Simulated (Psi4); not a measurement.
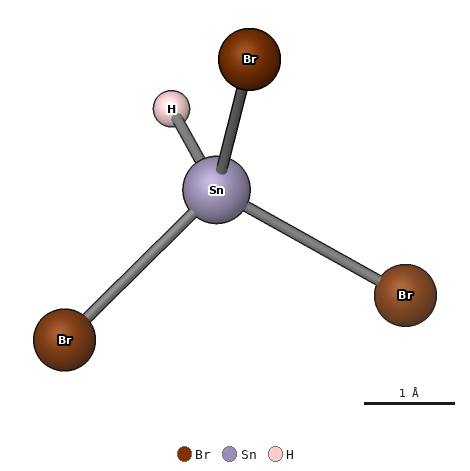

The input geometry (ball-and-stick view, seen at a tilt). Sticks mark near contacts. Bond lengths as drawn: Br–Sn 2.45 Å and H–Sn 1.70 Å.

**Single-point calculation, with input and output: SnHBr₃**

The run: single-point calculation of SnHBr₃. Method and program: B3LYP/def2-TZVPP, RKS, dispersion D4, core potentials def2 (Psi4 1.11).

The geometry was optimised with PBE0/def2-TZVP.

## What the program printed
```
Psi4 1.11 release

   => Loading Basis Set <=

    Name: DEF2-TZVPP
    Role: ORBITAL
    Keyword: BASIS

    !!!  WARNING: ECP capability is in beta. Please check occupations closely.  !!!

   => B3LYP-D4(BJ,EEQ)ATM: Empirical Dispersion <=

        a1 =       0.408680
        a2 =       4.538071
       alp =      16.000000
        s6 =       1.000000
        s8 =       2.029294
        s9 =       1.000000
        ga =       3.000000
        gc =       2.000000
        wf =       6.000000

         ---------------------------------------------------------
                                   SCF
                              RKS Reference
                        2 Threads,   3147 MiB Core
         ---------------------------------------------------------

  ==> Geometry <==

    Molecular point group: c1
    Full point group: C1

    Geometry (in Bohr), charge = 0, multiplicity = 1:

       Center              X                  Y                   Z               Mass
    ------------   -----------------  -----------------  -----------------  -----------------
         BR          -2.283797397283     1.605296424350     3.365892607051    78.918337600000
         SN           0.755042832717     0.773781024350    -0.035684332949   119.902201630000
         BR           2.671780702717    -3.376694375650     0.731918637051    78.918337600000
         BR          -1.573368087283     0.556649604350    -4.041714752949    78.918337600000
         H            2.993871292717     3.063896654350    -0.147259432949     1.007825032230

  Running in c1 symmetry.

  Rotational constants: A =      0.02453  B =      0.02444  C =      0.01354 [cm^-1]
  Rotational constants: A =    735.51180  B =    732.65686  C =    405.77396 [MHz]
  Nuclear repulsion = 1010.711029362983481

  Charge       = 0
  Multiplicity = 1
  Electrons    = 128
  Nalpha       = 64
  Nbeta        = 64

  ==> Algorithm <==

  SCF Algorithm Type is DF.
  DIIS enabled.
  MOM disabled.
  Fractional occupation disabled.
  Guess Type is SAD.
  Energy threshold   = 1.00e-06
  Density threshold  = 1.00e-06
  Integral threshold = 1.00e-12

  ==> Primary Basis <==

  Basis Set: DEF2-TZVPP
    Blend: DEF2-TZVPP
    Number of shells: 70
    Number of basis functions: 208
    Number of Cartesian functions: 239
    Spherical Harmonics?: true
    Max angular momentum: 3

  Core potential: DEF2-TZVPP
    Number of shells: 4
    Number of ECP primitives: 18
    Number of ECP core electrons: 28
    Max angular momentum: 3

  ==> DFT Potential <==

   => LibXC <=

    Version 7.1.2

   => Composite Functional: B3LYP-D4BJEEQATM <=

    B3LYP-d4bjeeqatm Hyb-GGA Exchange-Correlation Functional

    Deriv               =              1
    GGA                 =           TRUE
    Meta                =          FALSE

    Exchange Hybrid     =           TRUE
    MP2 Hybrid          =          FALSE

   => Exchange Functionals <=

    0.0800   Slater exchange
    0.7200         Becke 88

   => Exact (HF) Exchange <=

    0.2000               HF

   => Correlation Functionals <=

    0.1900   Vosko, Wilk & Nusair (VWN5_RPA)
    0.8100   Lee, Yang & Parr

   => LibXC Density Thresholds  <==

    XC_HYB_GGA_XC_B3LYP:  1.00E-15

   => Molecular Quadrature <=

    Radial Scheme          =       TREUTLER
    Pruning Scheme         =           NONE
    Nuclear Scheme         =       TREUTLER

    Blocking Scheme        =         OCTREE
    BS radius alpha        =              1
    Pruning alpha          =              1
    Radial Points          =             99
    Spherical Points       =            590
    Total Points           =         275282
    Total Blocks           =           2160
    Max Points             =            256
    Max Functions          =            181
    Weights Tolerance      =       1.00E-15

   => Loading Basis Set <=

    Name: (DEF2-TZVPP AUX)
    Role: JKFIT
    Keyword: DF_BASIS_SCF

  ==> Integral Setup <==

  DFHelper Memory: AOs need 0.322 GiB; user supplied 1.288 GiB.
  SCF_SUBTYPE=INCORE selected. In-core MEM_DF algorithm will be used.
  Using in-core AOs.

  ==> MemDFJK: Density-Fitted J/K Matrices <==

    J tasked:                   Yes
    K tasked:                   Yes
    wK tasked:                   No
    Memory [MiB]:              1318
    Algorithm:                 Core
    Schwarz Cutoff:           1E-12
    Mask sparsity (%):       9.1115
    Fitting Condition:        1E-10

   => Auxiliary Basis Set <=

  Basis Set: (DEF2-TZVPP AUX)
    Blend: DEF2-UNIVERSAL-JKFIT
    Number of shells: 232
    Number of basis functions: 1034
    Number of Cartesian functions: 1442
    Spherical Harmonics?: true
    Max angular momentum: 5

  Cached 100.0% of DFT collocation blocks in 1.018 [GiB].

  Minimum eigenvalue in the overlap matrix is 3.8723520494E-03.
  Reciprocal condition number of the overlap matrix is 8.4500609625E-04.
    Using symmetric orthogonalization.

  ==> Pre-Iterations <==

  SCF Guess: Superposition of Atomic Densities via on-the-fly atomic UHF (no occupation information).

 WARNING: Atomic UHF is not converging! Try casting from a smaller basis or call Rob at CCMST.
   -------------------------
    Irrep   Nso     Nmo
   -------------------------
     A        208     208
   -------------------------
    Total     208     208
   -------------------------

  ==> Iterations <==

                           Total Energy        Delta E     RMS |[F,P]|

   @DF-RKS iter SAD: -7932.41728945965679   -7.93242e+03   0.00000e+00
   @DF-RKS iter   1: -7936.59614168848839   -4.17885e+00   1.27715e-02 ADIIS/DIIS
   @DF-RKS iter   2: -7936.62969253937626   -3.35509e-02   1.23167e-02 ADIIS/DIIS
   @DF-RKS iter   3: -7937.66979871182957   -1.04011e+00   5.73057e-04 ADIIS/DIIS
   @DF-RKS iter   4: -7937.67468347248632   -4.88476e-03   3.73847e-04 ADIIS/DIIS
   @DF-RKS iter   5: -7937.67747902579686   -2.79555e-03   9.80712e-05 DIIS
   @DF-RKS iter   6: -7937.67770958057463   -2.30555e-04   1.58282e-05 DIIS
   @DF-RKS iter   7: -7937.67771539238947   -5.81181e-06   2.42251e-06 DIIS
   @DF-RKS iter   8: -7937.67771552135400   -1.28965e-07   5.15320e-07 DIIS
  Energy and wave function converged.

  ==> Post-Iterations <==

   Electrons on quadrature grid:
      Ntotal   =  127.9999995631 ; deviation = -4.369e-07

    Orbital Energies [Eh]
    ---------------------

    Doubly Occupied:

       1A   -482.870152     2A   -482.870106     3A   -482.869990
       4A    -62.518280     5A    -62.518235     6A    -62.518111
       7A    -56.333737     8A    -56.333692     9A    -56.333570
      10A    -56.331232    11A    -56.331201    12A    -56.331187
      13A    -56.331157    14A    -56.331064    15A    -56.331033
      16A     -8.709005    17A     -8.708956    18A     -8.708823
      19A     -6.536468    20A     -6.536417    21A     -6.536286
      22A     -6.528493    23A     -6.528442    24A     -6.528394
      25A     -6.528348    26A     -6.528311    27A     -6.528212
      28A     -5.174889    29A     -3.516462    30A     -3.516446
      31A     -3.512948    32A     -2.651377    33A     -2.651323
      34A     -2.651209    35A     -2.649070    36A     -2.649021
      37A     -2.648990    38A     -2.648944    39A     -2.648879
      40A     -2.648797    41A     -2.642608    42A     -2.642602
      43A     -2.642558    44A     -2.642555    45A     -2.642429
      46A     -2.642423    47A     -1.101598    48A     -1.101575
      49A     -1.098414    50A     -1.095433    51A     -1.095415
      52A     -0.800475    53A     -0.778189    54A     -0.778050
      55A     -0.536437    56A     -0.393655    57A     -0.382265
      58A     -0.382128    59A     -0.324623    60A     -0.324533
      61A     -0.316552    62A     -0.314156    63A     -0.314060
      64A     -0.308610

    Virtual:

      65A     -0.106182    66A     -0.034898    67A     -0.034599
      68A      0.022534    69A      0.074100    70A      0.079701
      71A      0.079756    72A      0.099882    73A      0.141024
      74A      0.141082    75A      0.156060    76A      0.156110
      77A      0.193854    78A      0.217569    79A      0.223604
      80A      0.223690    81A      0.229244    82A      0.243294
      83A      0.243376    84A      0.248794    85A      0.259217
      86A      0.259455    87A      0.291138    88A      0.306592
      89A      0.306912    90A      0.367870    91A      0.369157
      92A      0.369316    93A      0.385727    94A      0.386067
      95A      0.397271    96A      0.434907    97A      0.435003
      98A      0.435493    99A      0.457827   100A      0.498197
     101A      0.498426   102A      0.511132   103A      0.690877
     104A      0.721299   105A      0.721565   106A      0.748658
     107A      0.748824   108A      0.817725   109A      0.821280
     110A      0.822848   111A      0.822902   112A      0.898630
     113A      0.959717   114A      0.960040   115A      0.964670
     116A      0.997134   117A      0.997468   118A      1.028667
     119A      1.090252   120A      1.090497   121A      1.136233
     122A      1.136439   123A      1.327153   124A      1.327175
     125A      1.333259   126A      1.333614   127A      1.335848
     128A      1.336257   129A      1.342156   130A      1.375623
     131A      1.375917   132A      1.393534   133A      1.393854
     134A      1.399008   135A      1.423009   136A      1.423423
     137A      1.438623   138A      1.473858   139A      1.491796
     140A      1.508598   141A      1.508617   142A      1.509299
     143A      1.509315   144A      1.510321   145A      1.518330
     146A      1.518431   147A      1.519332   148A      1.536636
     149A      1.536840   150A      1.570423   151A      1.577814
     152A      1.577830   153A      1.625082   154A      1.625142
     155A      1.634686   156A      1.644678   157A      1.664091
     158A      1.690498   159A      1.691237   160A      1.697779
     161A      1.704107   162A      1.704264   163A      1.720575
     164A      1.825468   165A      1.826742   166A      1.863746
     167A      2.169952   168A      2.170945   169A      2.342116
     170A      2.406584   171A      2.407079   172A      2.427211
     173A      2.452396   174A      2.466069   175A      2.466468
     176A      2.665732   177A      3.214782   178A      3.214887
     179A      3.397007   180A      3.397157   181A      3.470240
     182A      3.798880   183A      3.799263   184A      3.800455
     185A      3.969947   186A      3.973624   187A      3.973967
     188A      3.983545   189A      3.983855   190A      3.983909
     191A      4.042816   192A      4.043403   193A      4.058379
     194A      4.082878   195A      4.084407   196A      4.084588
     197A      4.150327   198A      4.151003   199A      4.181206
     200A      4.510650   201A      7.460112   202A      7.460687
     203A      7.470823   204A     36.396655   205A     36.805057
     206A     36.805574   207A     37.046774   208A    112.834770

    Final Occupation by Irrep:
              A
    DOCC [    64 ]
    NA   [    64 ]
    NB   [    64 ]

  @DF-RKS Final Energy: -7937.67771552135400

   => Energetics <=

    Nuclear Repulsion Energy =           1010.7110293629834814
    One-Electron Energy =              -13141.7658153447064251
    Two-Electron Energy =                4428.7765837911774724
    DFT Exchange-Correlation Energy =    -235.3864837450179834
    Empirical Dispersion Energy =          -0.0130295857896669
    VV10 Nonlocal Energy =                  0.0000000000000000
    Total Energy =                      -7937.6777155213540027

Computation Completed

Properties will be evaluated at   0.000000,   0.000000,   0.000000 [a0]

Properties computed using the SCF density matrix

 Multipole Moments:

 ------------------------------------------------------------------------------------
     Multipole            Electronic (a.u.)      Nuclear  (a.u.)        Total (a.u.)
 ------------------------------------------------------------------------------------

 L = 1.  Multiply by 2.5417464519 to convert [e a0] to [Debye]
 Dipole X            :         22.3143762          -21.8836538            0.4307225
 Dipole Y            :         22.8696927          -22.4291130            0.4405797
 Dipole Z            :         -1.0483232            1.0310624           -0.0172608
 Magnitude           :                                                    0.6163848

 ------------------------------------------------------------------------------------

	total time  =         32 seconds =       0.53 minutes
```

## Standard output
```
total energy -7937.67771552 hartree = -215995.21226 eV
```

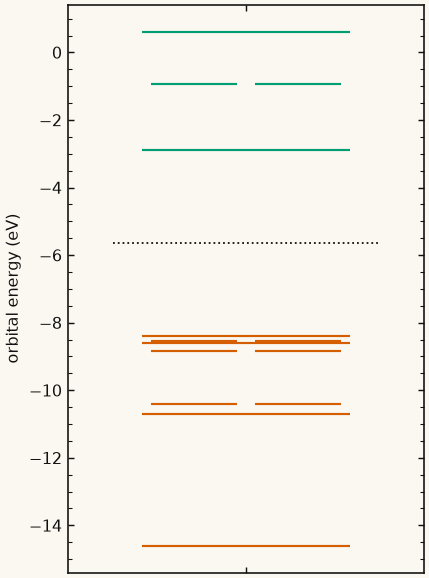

Orbital energies near the frontier; the dotted line parts filled from empty levels, and levels within 0.02 eV of each other stand side by side. Highest filled −8.40 eV, lowest empty −2.89 eV, 5.51 eV apart.

This output came from the following input.

## The input (br3hsn.py)
```python
import psi4

psi4.set_memory('3300 MB')
psi4.set_num_threads(2)
psi4.set_output_file('output.dat', False)

m = psi4.geometry("""
Br    -2.80205755     1.05345428     3.37794025
Sn     0.23678268     0.22193888    -0.02363669
Br     2.15352055    -3.92853652     0.74396628
Br    -2.09162824     0.00480746    -4.02966711
H      2.47561114     2.51205451    -0.13521179
units bohr
symmetry c1
""")

options = {'basis': 'def2-TZVPP', 'scf_type': 'df', 'dft_radial_points': 99, 'dft_spherical_points': 590}
psi4.set_options(options)

result = psi4.energy('b3lyp-d4', molecule=m)
print(f'total energy {result:.8f} hartree = {result * 27.211386:.5f} eV')
```

Run as:
```bash
python br3hsn.py
```

## Key numbers

- outcome: converged
- total energy: −7937.677716 hartree
- dispersion energy: −0.013030 hartree
- basis functions: 208
- HOMO: −8.40 eV
- LUMO: −2.89 eV
- dipole moment: 1.57 D
- hardware: 2 threads of Intel Xeon @ 2.50GHz (Skylake/Cascade Lake), 189 GiB of memory available, shared host
- wall time: 36 s (CPU time 72 s)
- peak memory: 1.7 GiB
